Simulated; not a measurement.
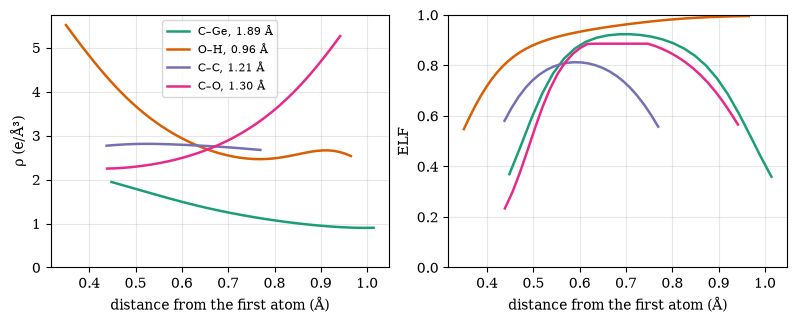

The picture shows: C2H4GeO. Total electron density and electron localisation function along straight lines between neighbouring atoms. The curves leave out the atomic cores.

Geometry: PBE0-D4/def2-TZVP.

Level of theory: RKS PBE0-D4/def2-TZVPP.

```xyz
8

O     2.6473    0.9864    0.0356
C     1.4333    0.5256    0.0138
C     0.3291    0.0418   -0.0431
Ge   -1.3988   -0.7102   -0.1265
H     2.6791    1.8277    0.5067
H    -2.4037    0.2883    0.4656
H    -1.7614   -1.0012   -1.5896
H    -1.4328   -2.0154    0.6816
```

Compare the contacts.

Answer. C–Ge (1.89 Å): the density is about 0.92 e/Å³ at the midpoint; the ELF peaks at about 0.90 in the valence shell of C, 0.7 Å from its nucleus, and is about 0.60 at the midpoint.
O–H (0.96 Å): the density is about 3.8 e/Å³ at the midpoint; the ELF climbs to about 1 towards the hydrogen, as it does in any bond to H; a covalent bond by its length.
C–C (1.21 Å): ρ is about 2.8 e/Å³ halfway; the ELF peaks at about 0.80 between the atoms: a multiple bond.
C–O (1.30 Å): ρ is about 2.7 e/Å³ halfway; the ELF peaks at about 0.90 between the atoms (a short, strongly polar bond).

The PBE0-D4/def2-TZVPP single point behind this (8 atoms in its input) took 3.2 s of wall time on 2 threads of Arm Neoverse V2. Command: `dft run in.yaml --threads 2 --pin off --events-out ev --progress --plain --max-ram 4352MiB`. The host was shared, and the program was a development build.
